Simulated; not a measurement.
# C₂H₅B···HCl: what the fields show

```xyz
10

B    -0.1230    0.3244    0.4718
Cl    0.5313   -0.8310   -2.7992
C    -0.4479    1.3455   -0.4060
H     0.1558   -0.0242   -1.8212
C     0.2252   -0.8618    1.3507
H    -1.4563    1.4876   -0.7829
H     0.2598    2.1215   -0.6818
H    -0.6299   -1.5494    1.3191
H     1.0819   -1.4138    0.9547
H     0.4032   -0.5987    2.3948
```

The product side of a reaction path; geometry: PBE0-D4/def2-TZVP.

Level of theory: RKS PBE0-D4/def2-TZVPP.

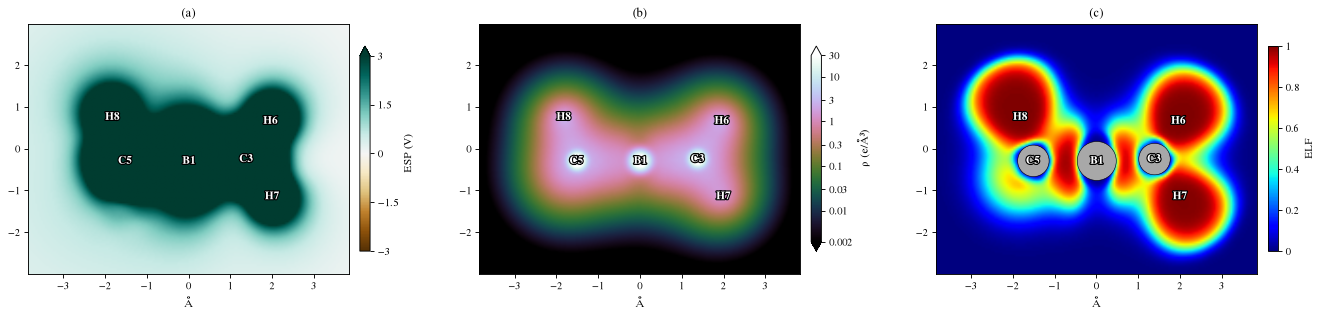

Figure 1. (a) electrostatic potential; (b) total electron density; (c) electron localisation function on the plane of atoms B1, C5 and H8. Grey discs cover the atomic cores in the ELF map.

Question: What does the map show?

Answer:
- Atoms in the plane: B, C and H.
- C–B (1.39 Å): the density is about 1.9 e/Å³ at the midpoint; the ELF peaks at about 0.90 between the atoms; localised, covalent bonding.
- C–H (1.09 Å): the density is about 2 e/Å³ at the midpoint; the ELF climbs to about 1 towards the hydrogen, as it does in any bond to H; an ordinary covalent bond to hydrogen.
- C–B (1.52 Å): the density is about 1.5 e/Å³ at the midpoint; the ELF peaks at about 0.95 between the atoms, as expected for localised, covalent bonding.
- The potential has no marked negative region in this plane.

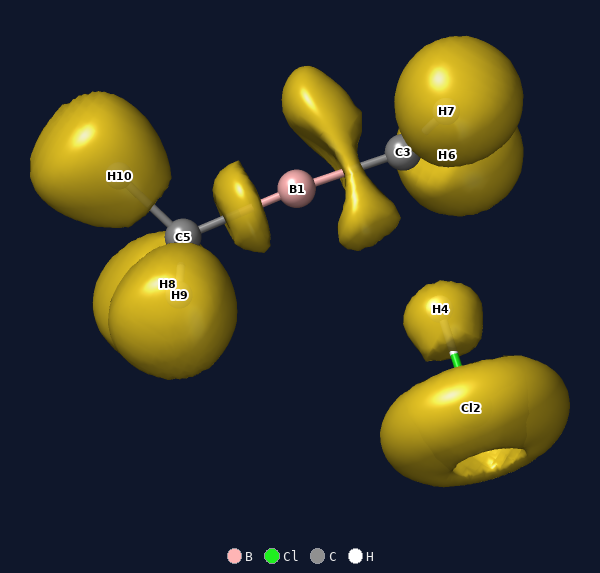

Figure 2. Isosurface of the electron localisation function at 0.85 (yellow), seen at a tilt. Core shells and regions of very low density are left out.

Question: What do the ELF domains correspond to?

Answer: The ELF exceeds this value in two regions between bonded B–C atoms (shared pairs), six regions around hydrogen nuclei and one ring or bowl of non-bonding electrons around Cl. Profiles from the grid: C3···H4 (2.06 Å): the ELF climbs to about 0.95 towards the hydrogen.

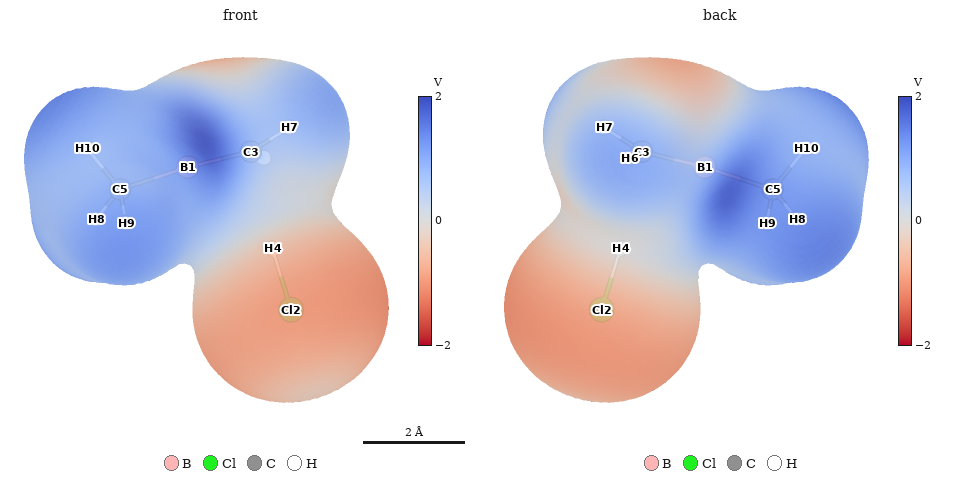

Figure 3. The molecular electrostatic potential painted on the density surface at 0.002 e/bohr³, seen from the front and from behind; red is negative and blue positive.

Question: Which sites attract a positive test charge, and which a negative one?

Answer: A positive charge is drawn to the negative regions and a negative charge to the positive ones. The most negative region (about −1.0 V, or −23 kcal/mol for a unit charge) lies over Cl2, the most positive (about +1.8 V, or +42 kcal/mol for a unit charge) over B1.

Time and hardware: the PBE0-D4/def2-TZVPP run behind this (10 atoms in its input) needed 2 s on 4 threads of Arm Neoverse V1. Command: `dft run in.yaml --threads 4 --pin off --events-out ev --progress --plain --max-ram 9574MiB`. The host was shared, and the program was a development build.
